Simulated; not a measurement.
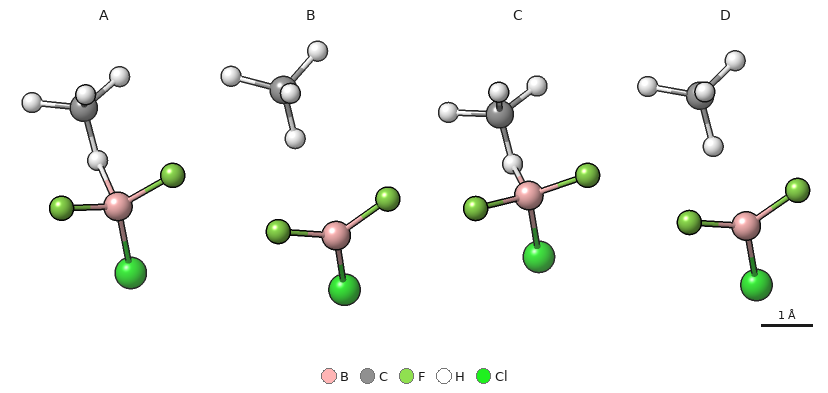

4 geometries from one relaxation of CH4BClF2 (started from a transition state, displaced along its imaginary mode), in shuffled order. Style: ball-and-stick. Shown from a free direction.

Computed with RKS PBE0-D4/def2-TZVP. Set-up: force threshold 0.005 eV/Å; at most 200 steps.

Order the frames from highest to lowest energy.

Answer. C, A, D, B. They are steps 0, 2, 5, 16, at +142.5 kJ/mol, +71.5 kJ/mol, +5.98 kJ/mol relative to the last. The largest move after the best rigid fit is that of the B atom, 0.94 Å. By element the largest moves are B 0.94 Å, Cl 0.86 Å, H 0.76 Å, C 0.62 Å, F 0.55 Å. Among the contacts that change: B–C 1.914 → 3.472 Å, B–H 1.425 → 2.978 Å, Cl–H 1.907 → 3.218 Å, B–Cl 1.894 → 1.741 Å. Bonds break: B–H (1.43 → 2.98 Å). Among the angles between lasting bonds that change: H–C–H 131.9° → 110.4°, H–C–H 97.9° → 109.2°, F–B–Cl 115.1° → 120.4°. The energy falls by 142.5 kJ/mol in 15 accepted moves (16 points after the start). The largest force component goes from 2.9 to 0.00057 eV/Å. The line search rejected the trial step at point 6 of the run, counted from 0.

Cost: the PBE0-D4/def2-TZVP run behind this (9 atoms in its input) took 46 s on 4 threads of Intel Xeon at 2.7 GHz. Command: `dft run in.yaml --threads 4 --pin off --events-out ev --progress --plain --max-ram 9574MiB`. The host was shared with other jobs. The program was a development build.
